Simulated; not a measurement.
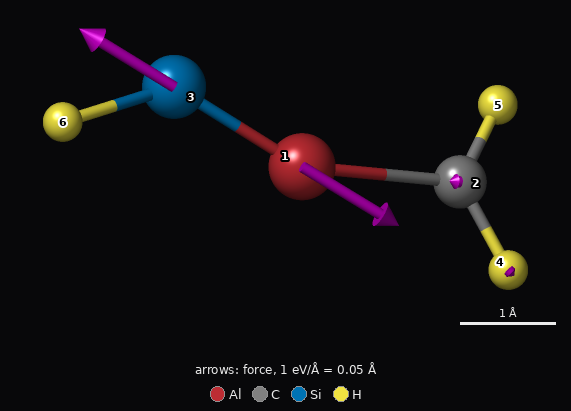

Starting geometry of CH₃AlSi with the computed forces as purple arrows. The picture is a ball-and-stick view, seen at a tilt.

Theory: RKS PBE-D4/def2-SVP. Set-up: force threshold 0.03 eV/Å; at most 250 steps.

Question: What follows when this structure is relaxed?

Answer: It isn't relaxed: the largest force vector, on Al1, is 24.92 eV/Å. The final displacements have little in common with the starting forces (cosine between the two patterns 0.26). After 18 accepted moves (20 points after the start) the energy has fallen by 141.2 kcal/mol. Largest force component: 18 eV/Å at the start, 0.027 eV/Å at the end. The line search rejected the trial steps at points 7, 18 of the run, counted from 0. The forces were under the threshold at step 17 (counted from 0), but the run went on from there. The largest move after the best rigid fit is that of H6, 1.07 Å. By element the largest moves are H 1.07 Å, Si 0.88 Å, Al 0.68 Å, C 0.09 Å. Among the contacts that change: Al1–Si3 1.649 → 2.374 Å, Si3–H6 1.486 → 1.588 Å, C2–H4 1.060 → 1.107 Å, Al1–C2 1.902 → 1.859 Å. Bond angles that change, for instance: Al1–Si3–H6 132.0° → 69.3°, C2–Al1–Si3 152.4° → 170.8°, H4–C2–H5 121.7° → 112.6°. Cost: 14 s on 2 threads of Intel Xeon Platinum 8488C (shared host).
